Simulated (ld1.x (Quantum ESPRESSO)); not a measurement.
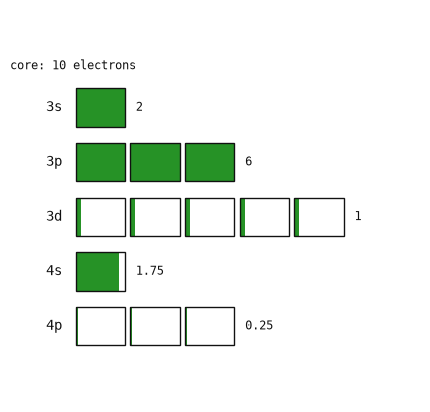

The valence shells of the reference configuration: a box for each of the 2l + 1 orbitals, shaded by the share of the shell that is filled, with the electron count at the right.

Sc: pseudopotential generation (part 1 of 2)

Scandium (Sc, Z = 21), core [Ne], reference valence 3s2 3p6 3d1 4s1.75 4p0.25, valence charge 11. Computed at this level: RRKJ potential, PBEsol, scalar-relativistic, made with ld1.x (Quantum ESPRESSO) 7.5.

**The program's output**
```
     Program LD1 v.7.5
     --------------------------- All-electron run ----------------------------

     Sc
     scalar relativistic calculation

     atomic number is 21.00
     dft =PBESOL   lsd =0 sic =0 latt =0  beta=0.20 tr2=1.0E-14
     Exchange-correlation= PBESOL
                           (   1   4  10   8   0   0   0)
     mesh =1173 r(mesh) = 100.03074 a.u. xmin = -7.00 dx = 0.01250
     1 Ry =  13.60569312 eV, c = 137.03599908

     n l     nl                  e(Ry)          e(Ha)          e(eV)
     1 0     1S 1( 2.00)      -322.8015      -161.4007     -4391.9377
     2 0     2S 1( 2.00)       -34.8381       -17.4190      -473.9961
     2 1     2P 1( 6.00)       -28.5382       -14.2691      -388.2820
     3 0     3S 1( 2.00)        -4.0578        -2.0289       -55.2090
     3 1     3P 1( 6.00)        -2.4901        -1.2451       -33.8798
     3 2     3D 1( 1.00)        -0.2601        -0.1300        -3.5387
     4 0     4S 1( 1.75)        -0.3213        -0.1607        -4.3719
     4 1     4P 1( 0.25)        -0.1181        -0.0591        -1.6074

     final scf error:  4.5E-15 reached in  24 iterations

     Etot =   -1526.241530 Ry,    -763.120765 Ha,  -20765.573885 eV

     Ekin =    1537.616470 Ry,     768.808235 Ha,   20920.337836 eV
     Encl =   -3627.138886 Ry,   -1813.569443 Ha,  -49349.738600 eV
     Eh   =     639.139078 Ry,     319.569539 Ha,    8695.930156 eV
     Exc  =     -75.858192 Ry,     -37.929096 Ha,   -1032.103277 eV

     normalization and overlap integrals

     s(1S/1S) =  1.000000  <r> =   0.0731  <r2> =    0.0072  r(max) =   0.0476
     s(2S/2S) =  1.000000  <r> =   0.3439  <r2> =    0.1400  r(max) =   0.2845
     s(2P/2P) =  1.000000  <r> =   0.3079  <r2> =    0.1171  r(max) =   0.2329
     s(3S/3S) =  1.000000  <r> =   1.0757  <r2> =    1.3356  r(max) =   0.9213
     s(3P/3P) =  1.000000  <r> =   1.1691  <r2> =    1.6124  r(max) =   0.9685
     s(3D/3D) =  1.000000  <r> =   1.8469  <r2> =    4.6800  r(max) =   1.0974
     s(4S/4S) =  1.000000  <r> =   3.6932  <r2> =   15.6732  r(max) =   3.0971
     s(4P/4P) =  1.000000  <r> =   4.9761  <r2> =   29.0056  r(max) =   4.0268

     ------------------------ End of All-electron run ------------------------

     --------------------- Generating NC pseudopotential ---------------------

      Generating local pot.: lloc=0, matching radius rcloc =   1.8000

      Wfc   3P  rcut= 1.617  Estimated cut-off energy=       69.11 Ry
      This function has    0 nodes for 0 < r <    1.617

      Wfc   3D  rcut= 2.733  Estimated cut-off energy=       31.40 Ry
      This function has    0 nodes for 0 < r <    2.733

     ------------------- End of pseudopotential generation -------------------

     --------------------------- All-electron run ----------------------------

     Sc
     scalar relativistic calculation

     atomic number is 21.00
     dft =PBESOL   lsd =0 sic =0 latt =0  beta=0.20 tr2=1.0E-14
     Exchange-correlation= PBESOL
                           (   1   4  10   8   0   0   0)
     mesh =1173 r(mesh) = 100.03074 a.u. xmin = -7.00 dx = 0.01250
     1 Ry =  13.60569312 eV, c = 137.03599908

     n l     nl                  e(Ry)          e(Ha)          e(eV)
     1 0     1S 1( 2.00)      -322.8015      -161.4007     -4391.9377
     2 0     2S 1( 2.00)       -34.8381       -17.4190      -473.9961
     2 1     2P 1( 6.00)       -28.5382       -14.2691      -388.2820
     3 0     3S 1( 2.00)        -4.0578        -2.0289       -55.2090
     3 1     3P 1( 6.00)        -2.4901        -1.2451       -33.8798
     3 2     3D 1( 1.00)        -0.2601        -0.1300        -3.5387
     4 0     4S 1( 1.75)        -0.3213        -0.1607        -4.3719
     4 1     4P 1( 0.25)        -0.1181        -0.0591        -1.6074

     final scf error:  4.5E-15 reached in  24 iterations

     Etot =   -1526.241530 Ry,    -763.120765 Ha,  -20765.573885 eV

     Ekin =    1537.616470 Ry,     768.808235 Ha,   20920.337836 eV
     Encl =   -3627.138886 Ry,   -1813.569443 Ha,  -49349.738600 eV
     Eh   =     639.139078 Ry,     319.569539 Ha,    8695.930156 eV
     Exc  =     -75.858192 Ry,     -37.929096 Ha,   -1032.103277 eV

     normalization and overlap integrals

     s(1S/1S) =  1.000000  <r> =   0.0731  <r2> =    0.0072  r(max) =   0.0476
     s(2S/2S) =  1.000000  <r> =   0.3439  <r2> =    0.1400  r(max) =   0.2845
     s(2P/2P) =  1.000000  <r> =   0.3079  <r2> =    0.1171  r(max) =   0.2329
     s(3S/3S) =  1.000000  <r> =   1.0757  <r2> =    1.3356  r(max) =   0.9213
     s(3P/3P) =  1.000000  <r> =   1.1691  <r2> =    1.6124  r(max) =   0.9685
     s(3D/3D) =  1.000000  <r> =   1.8469  <r2> =    4.6800  r(max) =   1.0974
     s(4S/4S) =  1.000000  <r> =   3.6932  <r2> =   15.6732  r(max) =   3.0971
     s(4P/4P) =  1.000000  <r> =   4.9761  <r2> =   29.0056  r(max) =   4.0268

     ------------------------ End of All-electron run ------------------------

     Computing logarithmic derivative in   3.00191
     Computing logarithmic derivative in   3.00191
     Computing the partial wave expansion
       no projector for channel:   0
     R is outside the sphere for l=    1 j= 0.00
     R is outside the sphere for l=    2 j= 0.00

     ---------------------- Testing the pseudopotential ----------------------

     Sc
     scalar relativistic calculation

     atomic number is 21.00   valence charge is 11.00
     dft =PBESOL   lsd =0 sic =0 latt =0  beta=0.20 tr2=1.0E-14
     mesh =1173 r(mesh) = 100.03074 xmin = -7.00 dx = 0.01250

     n l     nl             e AE (Ry)        e PS (Ry)    De AE-PS (Ry)
     1 0     3S   1( 2.00)       -4.05779       -4.05779       -0.00000
     2 1     3P   1( 6.00)       -2.49012       -2.49012        0.00000
     3 2     3D   1( 1.00)       -0.26009       -0.26009        0.00000
     2 0     4S   1( 1.75)       -0.32133       -0.36728        0.04595  !
     3 1     4P   1( 0.25)       -0.11814       -0.12473        0.00659  !

     eps = 2.5E-15  iter = 70

     Etot =   -1526.241530 Ry,    -763.120765 Ha,  -20765.573885 eV
     Etotps =   -93.636193 Ry,     -46.818097 Ha,   -1273.985308 eV

     Ekin =      33.477639 Ry,      16.738819 Ha,     455.486482 eV
     Encl =    -181.001136 Ry,     -90.500568 Ha,   -2462.645916 eV
     Ehrt =      73.194515 Ry,      36.597258 Ha,     995.862112 eV
     Ecxc =     -11.587669 Ry,      -5.793834 Ha,    -157.658267 eV
     Epseu=      -7.719542 Ry,      -3.859771 Ha,    -105.029719 eV

     ---------------------- End of pseudopotential test ----------------------
```

**Output of the test run (extracts)**
```
     ---------------------- Testing the pseudopotential ----------------------

     Sc
     scalar relativistic calculation

     atomic number is 21.00   valence charge is 11.00
     dft =PBESOL   lsd =0 sic =0 latt =0  beta=0.20 tr2=1.0E-14
     mesh =1173 r(mesh) = 100.03074 xmin = -7.00 dx = 0.01250

     n l     nl             e AE (Ry)        e PS (Ry)    De AE-PS (Ry)
     1 0     3S   1( 2.00)       -4.05779       -4.05779       -0.00000
     2 1     3P   1( 6.00)       -2.49012       -2.49012        0.00000
     3 2     3D   1( 1.00)       -0.26009       -0.26009        0.00000
     2 0     4S   1( 1.75)       -0.32133       -0.36728        0.04595  !
     3 1     4P   1( 0.25)       -0.11814       -0.12473        0.00659  !

     eps = 3.4E-15  iter = 28

     Etot =   -1526.241530 Ry,    -763.120765 Ha,  -20765.573885 eV
     Etotps =   -93.636192 Ry,     -46.818096 Ha,   -1273.985300 eV

     Ekin =      33.477640 Ry,      16.738820 Ha,     455.486490 eV
     Encl =    -181.001136 Ry,     -90.500568 Ha,   -2462.645913 eV
     Ehrt =      73.194515 Ry,      36.597258 Ha,     995.862110 eV
     Ecxc =     -11.587669 Ry,      -5.793834 Ha,    -157.658267 eV
     Epseu=      -7.719542 Ry,      -3.859771 Ha,    -105.029719 eV

     ---------------------- End of pseudopotential test ----------------------

     ---------------------- Testing the pseudopotential ----------------------

     Sc
     scalar relativistic calculation

     atomic number is 21.00   valence charge is 11.00
     dft =PBESOL   lsd =0 sic =0 latt =0  beta=0.20 tr2=1.0E-14
     mesh =1173 r(mesh) = 100.03074 xmin = -7.00 dx = 0.01250

     n l     nl             e AE (Ry)        e PS (Ry)    De AE-PS (Ry)
     1 0     3S   1( 2.00)       -4.03332       -4.02587       -0.00745  !
     2 1     3P   1( 6.00)       -2.46576       -2.45892       -0.00684  !
     3 2     3D   1( 1.00)       -0.23859       -0.23393       -0.00467
     2 0     4S   1( 2.00)       -0.30781       -0.35025        0.04244  !
     3 1     4P   1( 0.00)       -0.10661       -0.11104        0.00443

     eps = 8.9E-15  iter = 20

     Etot =   -1526.292070 Ry,    -763.146035 Ha,  -20766.261521 eV
     Etotps =   -93.696402 Ry,     -46.848201 Ha,   -1274.804490 eV
     dEtot_ae =      -0.050540 Ry
     dEtot_ps =      -0.060209 Ry,   Delta E=       0.009669 Ry

     Ekin =      33.425076 Ry,      16.712538 Ha,     454.771326 eV
     Encl =    -181.343272 Ry,     -90.671636 Ha,   -2467.300904 eV
     Ehrt =      73.514255 Ry,      36.757127 Ha,    1000.212387 eV
     Ecxc =     -11.613893 Ry,      -5.806946 Ha,    -158.015064 eV
     Epseu=      -7.678568 Ry,      -3.839284 Ha,    -104.472235 eV

     ---------------------- End of pseudopotential test ----------------------

     ---------------------- Testing the pseudopotential ----------------------

     Sc
     scalar relativistic calculation

     atomic number is 21.00   valence charge is 11.00
     dft =PBESOL   lsd =0 sic =0 latt =0  beta=0.20 tr2=1.0E-14
     mesh =1173 r(mesh) = 100.03074 xmin = -7.00 dx = 0.01250

     n l     nl             e AE (Ry)        e PS (Ry)    De AE-PS (Ry)
     1 0     3S   1( 2.00)       -4.54851       -4.58834        0.03983  !
     2 1     3P   1( 6.00)       -2.98067       -3.01808        0.03740  !
     3 2     3D   1( 1.00)       -0.73345       -0.76261        0.02916  !
     2 0     4S   1( 1.00)       -0.71446       -0.78960        0.07515  !
     3 1     4P   1( 0.00)       -0.46304       -0.48403        0.02098  !

     eps = 9.9E-15  iter = 37

     Etot =   -1525.784699 Ry,    -762.892350 Ha,  -20759.358392 eV
     Etotps =   -93.131280 Ry,     -46.565640 Ha,   -1267.115621 eV
     dEtot_ae =       0.456830 Ry
     dEtot_ps =       0.504912 Ry,   Delta E=      -0.048082 Ry

     Ekin =      33.385728 Ry,      16.692864 Ha,     454.235965 eV
     Encl =    -175.181579 Ry,     -87.590790 Ha,   -2383.466805 eV
     Ehrt =      67.742712 Ry,      33.871356 Ha,     921.686556 eV
     Ecxc =     -11.279807 Ry,      -5.639903 Ha,    -153.469592 eV
     Epseu=      -7.798334 Ry,      -3.899167 Ha,    -106.101745 eV

     ---------------------- End of pseudopotential test ----------------------

     ---------------------- Testing the pseudopotential ----------------------

     Sc
     scalar relativistic calculation

     atomic number is 21.00   valence charge is 11.00
     dft =PBESOL   lsd =0 sic =0 latt =0  beta=0.20 tr2=1.0E-14
     mesh =1173 r(mesh) = 100.03074 xmin = -7.00 dx = 0.01250

     n l     nl             e AE (Ry)        e PS (Ry)    De AE-PS (Ry)
     1 0     3S   1( 2.00)       -5.16039       -5.27178        0.11139  !
     2 1     3P   1( 6.00)       -3.59010       -3.69382        0.10372  !
     3 2     3D   1( 1.00)       -1.31185       -1.39036        0.07852  !
     2 0     4S   1( 0.00)       -1.14970       -1.28132        0.13162  !
     3 1     4P   1( 0.00)       -0.84764       -0.90376        0.05612  !

     eps = 5.4E-15  iter = 32

     Etot =   -1524.854871 Ry,    -762.427435 Ha,  -20746.707427 eV
     Etotps =   -92.100799 Ry,     -46.050400 Ha,   -1253.095214 eV
     dEtot_ae =       1.386659 Ry
     dEtot_ps =       1.535393 Ry,   Delta E=      -0.148734 Ry

     Ekin =      33.127654 Ry,      16.563827 Ha,     450.724694 eV
     Encl =    -167.658025 Ry,     -83.829012 Ha,   -2281.103635 eV
     Ehrt =      61.338256 Ry,      30.669128 Ha,     834.549489 eV
     Ecxc =     -10.917023 Ry,      -5.458512 Ha,    -148.533666 eV
     Epseu=      -7.991662 Ry,      -3.995831 Ha,    -108.732096 eV

     ---------------------- End of pseudopotential test ----------------------

     ---------------------- Testing the pseudopotential ----------------------

     Sc
     scalar relativistic calculation

     atomic number is 21.00   valence charge is 11.00
     dft =PBESOL   lsd =0 sic =0 latt =0  beta=0.20 tr2=1.0E-14
     mesh =1173 r(mesh) = 100.03074 xmin = -7.00 dx = 0.01250

     n l     nl             e AE (Ry)        e PS (Ry)    De AE-PS (Ry)
     1 0     3S   1( 2.00)       -3.90693       -3.92872        0.02179  !
     2 1     3P   1( 6.00)       -2.34605       -2.36385        0.01780  !
     3 2     3D   1( 1.50)       -0.15376       -0.16703        0.01327  !
     2 0     4S   1( 1.50)       -0.27975       -0.32017        0.04042  !
     3 1     4P   1( 0.00)       -0.09280       -0.09790        0.00511  !

     eps = 9.4E-15  iter = 34

     Etot =   -1526.242340 Ry,    -763.121170 Ha,  -20765.584910 eV
     Etotps =   -93.628683 Ry,     -46.814342 Ha,   -1273.883135 eV
     dEtot_ae =      -0.000810 Ry
     dEtot_ps =       0.007509 Ry,   Delta E=      -0.008319 Ry

     Ekin =      34.205167 Ry,      17.102583 Ha,     465.385000 eV
     Encl =    -182.678764 Ry,     -91.339382 Ha,   -2485.471202 eV
     Ehrt =      74.453476 Ry,      37.226738 Ha,    1012.991149 eV
     Ecxc =     -11.740329 Ry,      -5.870165 Ha,    -159.735315 eV
     Epseu=      -7.868233 Ry,      -3.934117 Ha,    -107.052767 eV

     ---------------------- End of pseudopotential test ----------------------

     ---------------------- Testing the pseudopotential ----------------------

     Sc
     scalar relativistic calculation

     atomic number is 21.00   valence charge is 11.00
     dft =PBESOL   lsd =0 sic =0 latt =0  beta=0.20 tr2=1.0E-14
     mesh =1173 r(mesh) = 100.03074 xmin = -7.00 dx = 0.01250

     n l     nl             e AE (Ry)        e PS (Ry)    De AE-PS (Ry)
     1 0     3S   1( 2.00)       -4.23788       -4.33265        0.09477  !
     2 1     3P   1( 6.00)       -2.68520       -2.76798        0.08278  !
     3 2     3D   1( 2.00)       -0.50596       -0.56898        0.06302  !
     2 0     4S   1( 0.00)       -0.60727       -0.67670        0.06943  !
     3 1     4P   1( 0.00)       -0.38231       -0.40491        0.02260  !

     eps = 5.2E-15  iter = 88

     Etot =   -1525.738092 Ry,    -762.869046 Ha,  -20758.724266 eV
     Etotps =   -93.062601 Ry,     -46.531300 Ha,   -1266.181184 eV
     dEtot_ae =       0.503438 Ry
     dEtot_ps =       0.573592 Ry,   Delta E=      -0.070154 Ry

     Ekin =      35.203996 Ry,      17.601998 Ha,     478.974771 eV
     Encl =    -178.603776 Ry,     -89.301888 Ha,   -2430.028162 eV
     Ehrt =      70.212837 Ry,      35.106419 Ha,     955.294314 eV
     Ecxc =     -11.647216 Ry,      -5.823608 Ha,    -158.468449 eV
     Epseu=      -8.228442 Ry,      -4.114221 Ha,    -111.953658 eV

     ---------------------- End of pseudopotential test ----------------------
```

(Continued in part 2.) Outcome of the run: generated; the pseudo-atom misses its reference levels by up to 0.63 eV (4s, which has no pseudo-wave of its own).

The calculation behind this took 2.3 s (wall time) on one thread (processor not recorded).
